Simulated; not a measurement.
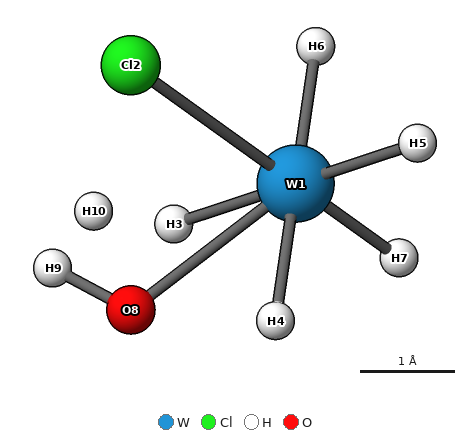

The input geometry (ball-and-stick view, seen at a tilt; atoms are numbered from 1 in the order of the input). Sticks mark near contacts. Bond lengths as drawn: Cl–W 2.74 Å, H–O 1.01 Å, H–W 1.72 Å and O–W 2.24 Å.

## Geometry relaxation, with input and output: WH$_{7}$ClO

The run: geometry relaxation of WH$_{7}$ClO. Method and program: RKS LDA/def2-SVP.

The input holds or restrains some coordinates. It belongs to a series of runs on one base structure; here: pulled along the bonds that form and break, towards end B. Figures and captions count atoms from 1; the log counts them from 0 in places.

## Log
```
The last accepted step is kept in [file] (removed where the run ends without a failure and the disk answers)
Engine: dft, x86_64-unknown-linux-gnu
Functional definition: SPW92
  exchange = slater_x
  correlation = pw_c
1051 factors; their error is unknown
mean field evaluation 1: about -16430.2185 eV, gradient 4.9e1 eV
mean field evaluation 2: about -16296.8626 eV, gradient 2.3e2 eV
mean field evaluation 4: about -16409.6696 eV, gradient 8.5e1 eV
mean field evaluation 8: about -16431.6897 eV, gradient 3.9e1 eV
mean field evaluation 16: about -16435.7181 eV, gradient 3.2e-5 eV
mean field evaluation 32: about -16435.5239 eV, gradient 2.3e0 eV
mean field evaluation 64: about -16435.6761 eV, gradient 2.4e0 eV
mean field -16435.71809211 eV, -604.0014993551 hartree, gradient 1.7e-5 eV, S^2 0.000000; 6 other end points of the search recorded, 0 dependent functions left out
the calculation of the forces begins
reference -16435.71814918 eV, -604.0015014526 hartree; 23, 23 occupied and 76, 76 virtual orbitals, 1051 factors
relax step   1: F+E_penalty+E_count = -16435.71809211 eV  Δ(F+E_penalty+E_count) = +0.000e0 eV  max|allowed force component| = 6.567e0 eV/Å  E_restraint = 24.50672871 eV  max|allowed force component, restraints' pulls added| = 2.693e1 eV/Å  Δτ_max = 0.0000 Å  (261 SCF iters, accepted)
  distance W 0 - O 7 = 2.2400 Å
  distance H 9 - Cl 1 = 1.7078 Å
  distance W 0 - Cl 1 = 2.7400 Å
  distance H 9 - O 7 = 1.3691 Å
these checks for a lower state are left out or cut short: starts, cluster_reference, orbital_swaps, neighbouring_geometries, increment
1051 factors; their error is unknown
mean field -16436.08130224 eV, -604.0148470814 hartree, gradient 2.3e-5 eV, S^2 0.000000; 0 other end points of the search recorded, 0 dependent functions left out
[... from here on the field's lines of each further geometry are left out, up to the last ...]
relax step   2: F+E_penalty+E_count = -16436.08130224 eV  Δ(F+E_penalty+E_count) = -3.632e-1 eV  max|allowed force component| = 5.657e0 eV/Å  E_restraint = 11.01926725 eV  max|allowed force component, restraints' pulls added| = 1.910e1 eV/Å  Δτ_max = 0.1948 Å  (58 SCF iters, accepted)
relax step   3: F+E_penalty+E_count = -16436.96779980 eV  Δ(F+E_penalty+E_count) = -8.865e-1 eV  max|allowed force component| = 2.665e0 eV/Å  E_restraint = 3.43686077 eV  max|allowed force component, restraints' pulls added| = 1.269e1 eV/Å  Δτ_max = 0.1949 Å  (72 SCF iters, accepted)
relax step   4: F+E_penalty+E_count = -16437.95870488 eV  Δ(F+E_penalty+E_count) = -9.909e-1 eV  max|allowed force component| = 5.059e0 eV/Å  E_restraint = 0.40462561 eV  max|allowed force component, restraints' pulls added| = 5.059e0 eV/Å  Δτ_max = 0.1949 Å  (45 SCF iters, accepted)
relax step   5: F+E_penalty+E_count = -16439.84944390 eV  Δ(F+E_penalty+E_count) = -1.891e0 eV  max|allowed force component| = 2.574e0 eV/Å  E_restraint = 0.06195584 eV  max|allowed force component, restraints' pulls added| = 2.574e0 eV/Å  Δτ_max = 0.1948 Å  (38 SCF iters, accepted)
relax step   6: F+E_penalty+E_count = -16440.93530015 eV  Δ(F+E_penalty+E_count) = -1.086e0 eV  max|allowed force component| = 7.936e-1 eV/Å  E_restraint = 0.02860957 eV  max|allowed force component, restraints' pulls added| = 7.936e-1 eV/Å  Δτ_max = 0.1981 Å  (37 SCF iters, accepted)
relax step   7: F+E_penalty+E_count = -16441.50879966 eV  Δ(F+E_penalty+E_count) = -5.735e-1 eV  max|allowed force component| = 1.202e0 eV/Å  E_restraint = 0.01818231 eV  max|allowed force component, restraints' pulls added| = 1.094e0 eV/Å  Δτ_max = 0.1940 Å  (37 SCF iters, accepted)
relax step   8: F+E_penalty+E_count = -16441.67391706 eV  Δ(F+E_penalty+E_count) = -1.651e-1 eV  max|allowed force component| = 1.145e0 eV/Å  E_restraint = 0.01335380 eV  max|allowed force component, restraints' pulls added| = 1.040e0 eV/Å  Δτ_max = 0.1948 Å  (38 SCF iters, accepted)
relax step   9: F+E_penalty+E_count = -16441.75667104 eV  Δ(F+E_penalty+E_count) = -8.275e-2 eV  max|allowed force component| = 7.558e-1 eV/Å  E_restraint = 0.01075189 eV  max|allowed force component, restraints' pulls added| = 2.846e-1 eV/Å  Δτ_max = 0.1999 Å  (36 SCF iters, accepted)
relax step  10: F+E_penalty+E_count = -16441.78631148 eV  Δ(F+E_penalty+E_count) = -2.964e-2 eV  max|allowed force component| = 7.723e-1 eV/Å  E_restraint = 0.01062957 eV  max|allowed force component, restraints' pulls added| = 2.932e-1 eV/Å  Δτ_max = 0.1032 Å  (31 SCF iters, accepted)
relax step  11: F+E_penalty+E_count = -16441.79408473 eV  Δ(F+E_penalty+E_count) = -7.773e-3 eV  max|allowed force component| = 7.637e-1 eV/Å  E_restraint = 0.00984146 eV  max|allowed force component, restraints' pulls added| = 2.154e-1 eV/Å  Δτ_max = 0.0607 Å  (31 SCF iters, accepted)
the calculation of the forces begins
reference -16441.80231313 eV, -604.2250903535 hartree; 23, 23 occupied and 76, 76 virtual orbitals, 1051 factors
relax step  12: F+E_penalty+E_count = -16441.80225719 eV  Δ(F+E_penalty+E_count) = -8.172e-3 eV  max|allowed force component| = 7.086e-1 eV/Å  E_restraint = 0.01235591 eV  max|allowed force component, restraints' pulls added| = 1.085e-1 eV/Å  Δτ_max = 0.0579 Å  (31 SCF iters, accepted)
```

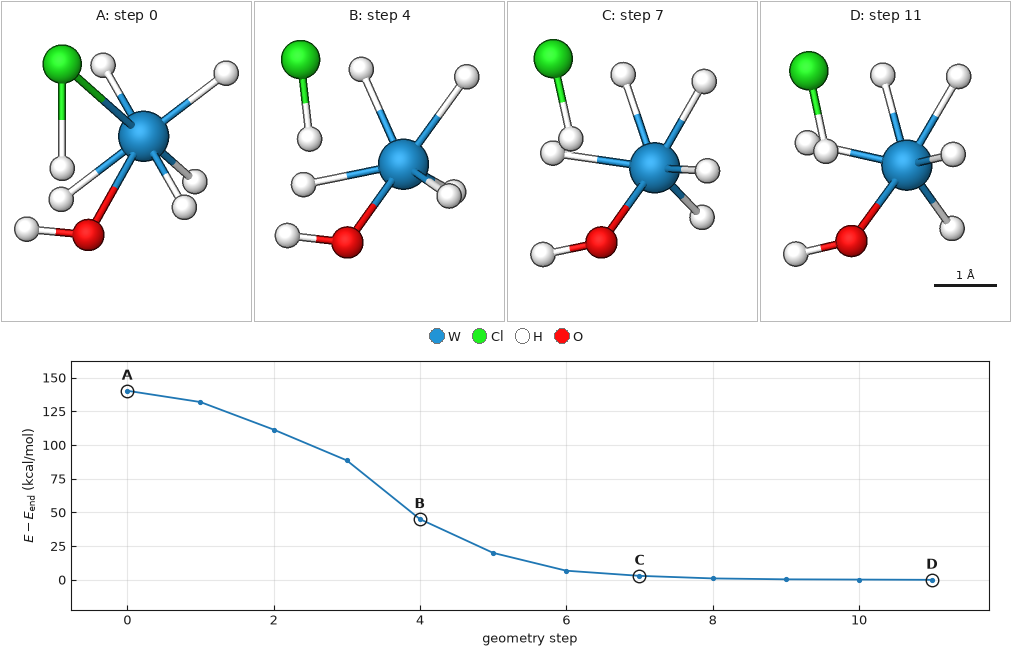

Frames of the restrained relaxation (ball-and-stick view, seen at a tilt) above the curves, on which the letters mark them (the first geometry is step 0 here and step 1 in the log).

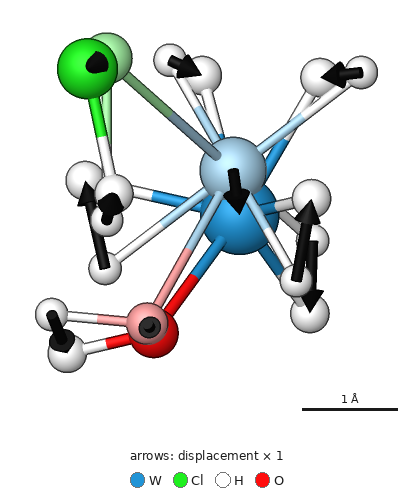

Start (faint) and end (solid) with the displacements as black arrows, at true length (ball-and-stick view, seen at a tilt). The two geometries are laid on each other by the best rigid fit. The atom that moves furthest after the best rigid fit is H3 (0.96 Å). Largest moves by element: H 0.96 Å, Cl 0.57 Å, W 0.52 Å, O 0.30 Å. Among the contacts that change: W1–Cl2 2.740 → 3.580 Å, Cl2–H10 1.708 → 1.345 Å, W1–O8 2.240 → 1.941 Å, W1–H4 1.720 → 1.674 Å. Bonds break: W1–Cl2 (2.74 → 3.58 Å). Among the angles that change: H3–W1–H5 180.0° → 108.5°, H4–W1–H6 180.0° → 114.5°, H5–W1–H6 90.0° → 57.5°. Over 11 geometry steps the energy falls by 140.3 kcal/mol. Largest force component: 6.6 eV/Å at the start, 0.71 eV/Å at the end. (Atoms are counted from 1 in the order of the input.)

```
  distance W 0 - O 7 = 1.9413 Å
  distance H 9 - Cl 1 = 1.3447 Å
  distance W 0 - Cl 1 = 3.5802 Å
  distance H 9 - O 7 = 2.2008 Å
1051 factors; their error is unknown
mean field -16441.80225719 eV, -604.2250882980 hartree, gradient 2.4e-5 eV, S^2 0.000000; 1 other end points of the search recorded, 0 dependent functions left out
the calculation of the forces begins
reference -16441.80231313 eV, -604.2250903535 hartree; 23, 23 occupied and 76, 76 virtual orbitals, 1051 factors
Total energy: -16441.80231313 eV, -604.2250903535 hartree
Atom 0 at     0.256986     0.226679    -0.389589 Å, force     0.017939     0.064660     0.310624 eV/Å
Atom 1 at     0.158715     0.291491     3.188695 Å, force     0.354643     0.650403    -0.708599 eV/Å
Atom 2 at     1.358039    -0.776443     0.385663 Å, force    -0.029349     0.002874    -0.017147 eV/Å
Atom 3 at    -0.682637     1.316746     0.464779 Å, force    -0.012092    -0.011041    -0.002412 eV/Å
Atom 4 at    -1.317790    -0.250028     0.060188 Å, force     0.009860    -0.010745     0.015730 eV/Å
Atom 5 at    -0.178092    -1.409670    -0.167082 Å, force     0.013797     0.009362    -0.049916 eV/Å
Atom 6 at     0.473376     0.491237    -2.085280 Å, force    -0.020021    -0.024491     0.024114 eV/Å
Atom 7 at     1.514936     1.460501     0.425197 Å, force    -0.056365    -0.102168     0.164223 eV/Å
Atom 8 at     2.407830     1.067367     0.534153 Å, force    -0.007305     0.051385     0.038577 eV/Å
Atom 9 at     0.722437     1.278519     2.470278 Å, force    -0.271107    -0.630240     0.224808 eV/Å
Dipole moment:     0.366433     0.124003    -0.191822 e Å
```

## Trajectory as extended XYZ (Å, eV, eV/Å), 12 frames, from step=1 to step=12
```
10
Properties=species:S:1:pos:R:3:forces:R:3 step=1 energy=-16435.71809
W     0.0000    0.0000    0.0000    4.1498   4.9780   6.5674
Cl    0.0000    0.0000    2.7400    0.7948   0.6940  -1.5638
H     1.7200    0.0000    0.0000    1.6235  -2.9627  -1.4469
H     0.0000    1.7200    0.0000   -2.5629   1.5412  -2.4856
H    -1.7200    0.0000    0.0000   -1.1570  -1.4674  -0.7405
H     0.0000   -1.7200    0.0000   -1.1198  -1.2133  -1.6118
H     0.0000    0.0000   -1.7200   -0.0860  -0.0595   0.2040
O     1.4721    1.5335    0.7063   -0.7925  -1.6314   2.8466
H     2.2027    1.0805    1.2365    0.9271   0.1963  -1.4127
H     1.0390    1.0824    1.9242   -1.7771  -0.0753  -0.3568
10
Properties=species:S:1:pos:R:3:forces:R:3 step=2 energy=-16436.08130
W     0.0727    0.0815   -0.0973    2.8521   3.0403   5.6567
Cl    0.0402    0.0405    2.9037    1.4333   1.3953  -2.0779
H     1.7445   -0.0351   -0.0190    1.5138  -3.0227  -0.9558
H    -0.0291    1.7441   -0.0311   -2.6616   1.9545  -2.3828
H    -1.7260   -0.0166   -0.0097    0.0748  -0.9567   0.1202
H    -0.0126   -1.7258   -0.0201   -0.7376  -0.2022  -1.0605
H    -0.0004    0.0000   -1.7267   -0.0855   0.0311  -1.2808
O     1.4803    1.5162    0.6038   -0.2319  -1.8578   2.5257
H     2.2023    1.0895    1.2105   -0.3465   0.6600  -1.5666
H     0.9419    1.0022    2.0728   -1.8108  -1.0417   1.0217
10
Properties=species:S:1:pos:R:3:forces:R:3 step=3 energy=-16436.96780
W     0.1359    0.1438   -0.1854    0.4501   0.5048  -2.3920
Cl    0.0677    0.0683    3.0266    1.1322   1.1301  -1.6047
H     1.7650   -0.0801   -0.0272    0.6759  -2.6646   1.4908
H    -0.0685    1.7744   -0.0646   -2.4113   1.2039   1.1708
H    -1.7128   -0.0245    0.0032    1.1263  -0.6388   1.1932
H    -0.0187   -1.7199   -0.0287   -0.5783   0.7780   1.1441
H    -0.0020    0.0015   -1.7606    0.1691   0.0436  -2.4866
O     1.4977    1.4970    0.4986    1.5614  -0.2081   2.6270
H     2.1851    1.1032    1.1875   -0.8275   0.7507  -2.2028
H     0.8642    0.9327    2.2375   -1.2980  -0.8994   1.0602
10
Properties=species:S:1:pos:R:3:forces:R:3 step=4 energy=-16437.95871
W     0.1835    0.1900   -0.3686   -0.1533  -0.3148   2.5887
Cl    0.0811    0.0821    3.1084    0.3468   0.3060  -0.6330
H     1.7682   -0.1320    0.0261   -0.2238  -2.2114   0.8742
H    -0.1163    1.7893   -0.0085   -2.0129  -0.0443   1.0628
H    -1.6796   -0.0343    0.0389    1.8918  -0.1594   0.4181
H    -0.0287   -1.6949    0.0158   -0.2574   1.9060   0.6302
H     0.0025    0.0014   -1.8485    0.0806  -0.1822  -5.0589
O     1.5186    1.4883    0.4278    1.6030   0.1325   1.9463
H     2.1715    1.1140    1.1455   -0.8372   0.6802  -2.0741
H     0.8129    0.8923    2.3501   -0.4376  -0.1125   0.2459
10
Properties=species:S:1:pos:R:3:forces:R:3 step=5 energy=-16439.84944
W     0.2221    0.2180   -0.4124   -0.5145  -0.6453   1.1714
Cl    0.0838    0.0777    3.1562    0.2127   0.1882  -0.4481
H     1.7324   -0.3082    0.0932   -0.7001  -1.5269   0.6465
H    -0.2831    1.7498    0.0841   -1.2179  -0.6846   0.6435
H    -1.5232   -0.0473    0.0617    1.4196  -0.0482   0.2694
H    -0.0553   -1.5273    0.0645   -0.0954   1.5549   0.2933
H     0.0612    0.0320   -1.9877    0.3536   0.1484  -2.5743
O     1.5124    1.4783    0.3930    1.0078   0.7977   1.1696
H     2.1867    1.1253    1.0438   -0.2188   0.2193  -1.2510
H     0.7768    0.8980    2.3905   -0.2470  -0.0034   0.0797
10
Properties=species:S:1:pos:R:3:forces:R:3 step=6 energy=-16440.93530
W     0.2450    0.2357   -0.4166   -0.1948  -0.3620  -0.3034
Cl    0.0853    0.0685    3.1673    0.3410   0.3819  -0.5852
H     1.6584   -0.4755    0.1695   -0.7052  -0.7098   0.5218
H    -0.4200    1.6885    0.1328   -0.6752  -0.6684   0.4455
H    -1.3997   -0.0633    0.1020    0.7610  -0.0332   0.2540
H    -0.0717   -1.3953    0.0838   -0.1418   0.7003   0.2686
H     0.1321    0.0829   -2.0895    0.3955   0.2827  -0.7936
O     1.4976    1.5024    0.3961    0.4641   0.5869   0.7701
H     2.2287    1.1308    0.9421    0.0896   0.0143  -0.7696
H     0.7580    0.9218    2.3996   -0.3341  -0.1928   0.1918
10
Properties=species:S:1:pos:R:3:forces:R:3 step=7 energy=-16441.50880
W     0.2737    0.2522   -0.4313   -0.3636  -0.2843  -0.2094
Cl    0.0877    0.0497    3.1463    0.3667   0.5087  -0.5955
H     1.5524   -0.5937    0.2809   -0.4410  -0.1282   0.2379
H    -0.5486    1.5837    0.1911   -0.1677  -0.3921   0.2079
H    -1.2981   -0.0768    0.1491    0.2447  -0.0398   0.0723
H    -0.1088   -1.3087    0.1037   -0.0837   0.0628   0.0841
H     0.2392    0.1690   -2.1594    0.3072   0.2324  -0.0755
O     1.4751    1.5259    0.4094    1.2016  -0.0403   0.8353
H     2.3170    1.1220    0.7770   -0.7526   0.4201  -0.7418
H     0.7242    0.9729    2.4201   -0.3117  -0.3395   0.1848
10
Properties=species:S:1:pos:R:3:forces:R:3 step=8 energy=-16441.67392
W     0.2722    0.2518   -0.4185   -0.0083  -0.0396   0.0440
Cl    0.1041    0.0520    3.1634    0.3410   0.6090  -0.6780
H     1.4685   -0.6454    0.3675   -0.2826   0.0173   0.0550
H    -0.6091    1.5173    0.2495    0.0026  -0.2208   0.1619
H    -1.2772   -0.1020    0.1654   -0.0016  -0.0607   0.0016
H    -0.1404   -1.3075    0.0889   -0.0632  -0.1036  -0.0245
H     0.3536    0.2640   -2.1602    0.1371   0.1088   0.1485
O     1.4842    1.5219    0.4196    1.1451  -0.2855   0.2983
H     2.3954    1.1316    0.5989   -1.0396   0.4335  -0.2520
H     0.6625    1.0127    2.4124   -0.2304  -0.4584   0.2450
10
Properties=species:S:1:pos:R:3:forces:R:3 step=9 energy=-16441.75667
W     0.2776    0.2399   -0.4055   -0.3221   0.0989   0.3735
Cl    0.1576    0.1607    3.1759    0.3068   0.6524  -0.7558
H     1.3757   -0.7332    0.4058    0.0837   0.0660  -0.0178
H    -0.6390    1.3877    0.3988    0.0086  -0.0278  -0.0518
H    -1.3003   -0.1204    0.1130    0.0214  -0.2305  -0.0825
H    -0.1144   -1.3746   -0.0227   -0.1594   0.0480  -0.0544
H     0.4353    0.3962   -2.1267    0.0516   0.0104   0.0833
O     1.5014    1.5131    0.4015    0.1350  -0.2284   0.1967
H     2.3721    1.0821    0.5442    0.0648   0.1586   0.0186
H     0.6478    1.1449    2.4027   -0.1904  -0.5476   0.2902
10
Properties=species:S:1:pos:R:3:forces:R:3 step=10 energy=-16441.78631
W     0.2671    0.2385   -0.3937   -0.1479  -0.0282   0.4089
Cl    0.1388    0.2200    3.1840    0.3718   0.6724  -0.7723
H     1.3727   -0.7316    0.4058    0.0282  -0.0560  -0.0187
H    -0.6601    1.3567    0.4374   -0.0169  -0.0058  -0.0263
H    -1.3080   -0.2167    0.0768    0.0306   0.0216  -0.0202
H    -0.1771   -1.3821   -0.0693    0.0429   0.0560  -0.0972
H     0.4755    0.4514   -2.0999   -0.0152  -0.0061   0.0443
O     1.5155    1.4921    0.4113   -0.2948  -0.0388   0.0862
H     2.3951    1.0778    0.5009    0.2659  -0.0139   0.1068
H     0.6942    1.1902    2.4336   -0.2646  -0.6012   0.2886
10
Properties=species:S:1:pos:R:3:forces:R:3 step=11 energy=-16441.79409
W     0.2605    0.2324   -0.3906   -0.0745   0.0791   0.2488
Cl    0.1420    0.2636    3.1880    0.4130   0.6738  -0.7637
H     1.3643   -0.7538    0.3978   -0.0028  -0.0135   0.0060
H    -0.6833    1.3350    0.4458    0.0114  -0.0225  -0.0128
H    -1.3121   -0.2401    0.0652   -0.0163   0.0057  -0.0005
H    -0.1832   -1.3953   -0.1208    0.0479   0.0129  -0.0564
H     0.4815    0.4732   -2.0929   -0.0323  -0.0314   0.0700
O     1.5111    1.4849    0.4095   -0.0204  -0.1947   0.2147
H     2.3944    1.0717    0.5288    0.0011   0.1108   0.0239
H     0.7387    1.2247    2.4563   -0.3271  -0.6202   0.2701
10
Properties=species:S:1:pos:R:3:forces:R:3 step=12 energy=-16441.80226
W     0.2570    0.2267   -0.3896    0.0179   0.0647   0.3106
Cl    0.1587    0.2915    3.1887    0.3546   0.6504  -0.7086
H     1.3580   -0.7764    0.3857   -0.0293   0.0029  -0.0171
H    -0.6826    1.3167    0.4648   -0.0121  -0.0110  -0.0024
H    -1.3178   -0.2500    0.0602    0.0099  -0.0107   0.0157
H    -0.1781   -1.4097   -0.1671    0.0138   0.0094  -0.0499
H     0.4734    0.4912   -2.0853   -0.0200  -0.0245   0.0241
O     1.5149    1.4605    0.4252   -0.0564  -0.1022   0.1642
H     2.4078    1.0674    0.5342   -0.0073   0.0514   0.0386
H     0.7224    1.2785    2.4703   -0.2711  -0.6302   0.2248
```

This output came from the following input.

## The input
```yaml
crystal:
  periodic: [false, false, false]
  atoms:
    - { symbol: W, position_ang: [0.0, 0.0, 0.0] }
    - { symbol: Cl, position_ang: [0.0, 0.0, 2.74] }
    - { symbol: H, position_ang: [1.72, 0.0, 0.0] }
    - { symbol: H, position_ang: [0.0, 1.72, 0.0] }
    - { symbol: H, position_ang: [-1.72, 0.0, 0.0] }
    - { symbol: H, position_ang: [0.0, -1.72, 0.0] }
    - { symbol: H, position_ang: [0.0, 0.0, -1.72] }
    - { symbol: O, position_ang: [1.4721, 1.5335, 0.7063] }
    - { symbol: H, position_ang: [2.2027, 1.0805, 1.2365] }
    - { symbol: H, position_ang: [1.039, 1.0824, 1.9242] }
basis:
  gaussian: { orbitals: def2-SVP }
hamiltonian:
  xc: lda
relax:
  f_tol: 0.15
  max_steps: 25
  restrain:
    - { distance: [0, 7], at: 1.94, k: 30.0 }
    - { distance: [9, 1], at: 1.37, k: 30.0 }
    - { distance: [0, 1], at: 3.59, k: 30.0 }
    - { distance: [9, 7], at: 2.21, k: 30.0 }
```

Run as:
```bash
dft run input.yaml --threads 2 --pin off --max-ram 3072MiB --backend cpu --events-out ev --progress --plain --runs-dir out
```

## Summary

| quantity | value |
| --- | --- |
| outcome | converged under the restraints of the input |
| total energy | −16441.8023 eV |
| mean-field energy | −16441.8023 eV |
| largest force (length of the vector) at the end, held atoms and coordinates included | 1.025 eV/Å |
| hardware | 2 threads of Intel Xeon @ 2.50GHz (Skylake/Cascade Lake), 12 GiB of memory available, shared host |
| wall time | 28 s (CPU time 53 s) |
| peak memory | 0.21 GiB |
